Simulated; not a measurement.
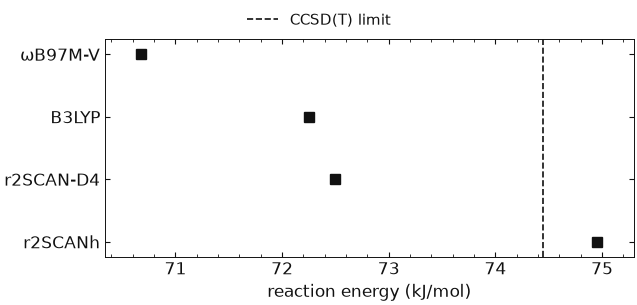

Electronic reaction energy of SnHOBr ([OH][Sn][Br]) [singlet] + H₂O (O) → SnH₂O₂ ([OH][Sn][OH]) [singlet] + HBr (Br) (SMILES in brackets) at several levels (functionals in def2-TZVPP unless a basis is named), isolated molecules at PBE0-D4 triple-zeta geometries, minima by their frequencies, no zero-point or thermal terms. The line is frozen-core CCSD(T) at the basis limit (MP2 extrapolated from triple and quadruple zeta, plus CCSD(T) less MP2 in a smaller set). No dispersion term is added to B3LYP and r2SCANh. Core potentials past Kr. The limit lies 7.1 kJ/mol from CCSD(T)/def2-TZVPP, so the line itself is uncertain by a part of that.

What do zero-point energy and temperature add?

Zero-point change −7.6 kJ/mol; at 298.15 K and 1 bar the CCSD(T) limit plus thermal terms gives an enthalpy of reaction of 65.4 and a free energy of 68.2 kJ/mol (harmonic PBE0-D4 modes, ideal gas).

What range do the values span, the line included?

From 70.7 kJ/mol (ωB97M-V) to 75.0 kJ/mol (r2SCANh).

Known limits of this run: no scalar relativity up to krypton; outer-core shells are correlated without core-valence functions, which makes the correlated values less sure; spin-orbit coupling is left out, and with Sn it can shift these values.
